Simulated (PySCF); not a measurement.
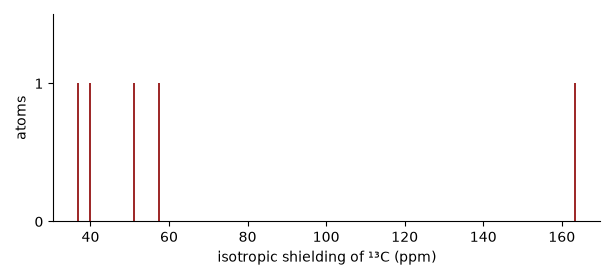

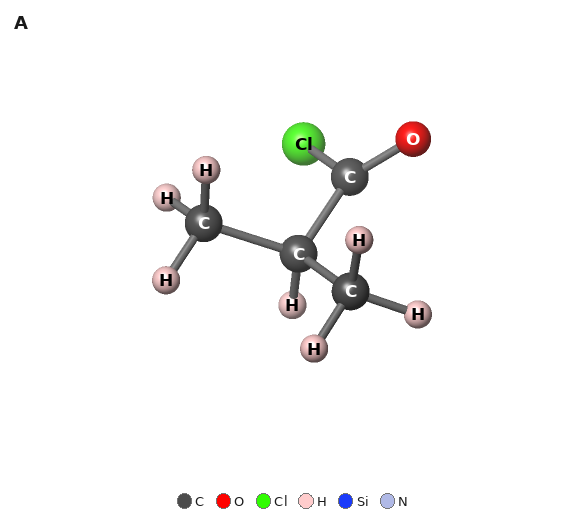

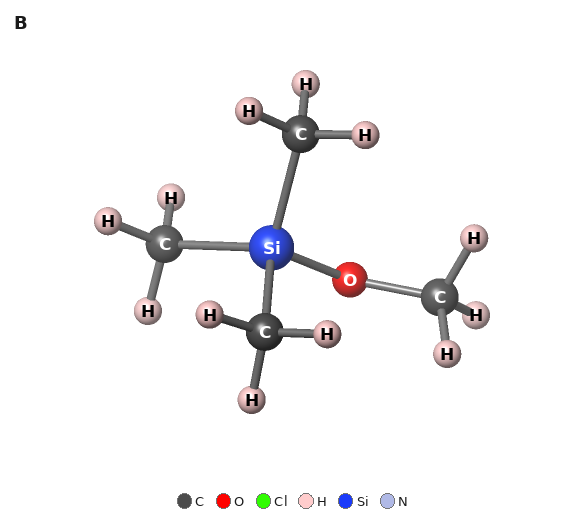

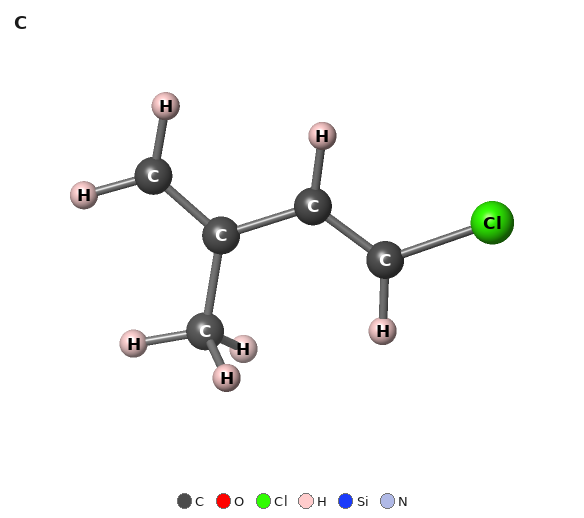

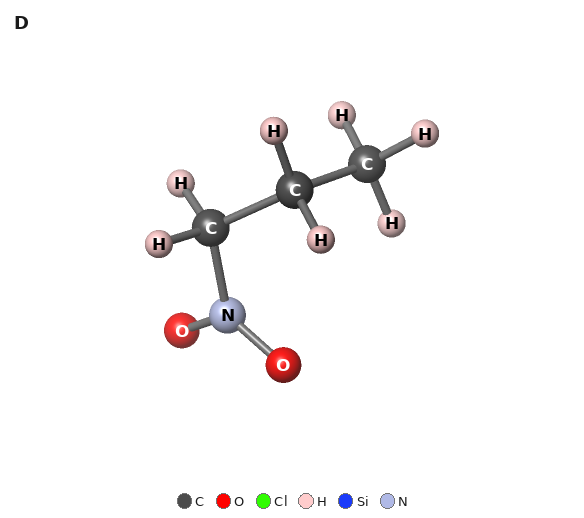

The sticks are computed shieldings of one of the molecules, for one fixed geometry (PBE0-D3(BJ)/def2-SVP) without averaging over rotations. Low shielding means a high chemical shift. Method: GIAO mPW1PW91/pcSseg-1 NMR shielding, non-relativistic, gas phase (PySCF 2.14.0).

Which molecule gives this pattern?

C, `C=C(C)/C=C/Cl`. Its 5 C atoms give lines at 36.8, 39.9, 51.0, 57.3, 163.5 ppm.

Time and hardware: 4 timed runs behind this (mPW1PW91/pcSseg-1 NMR shielding; inputs of 13 to 18 atoms) took 9.7 to 18 s of wall time each, on one thread of Arm Neoverse V1 or Intel Xeon Platinum 8488C. The hosts were shared with other jobs.
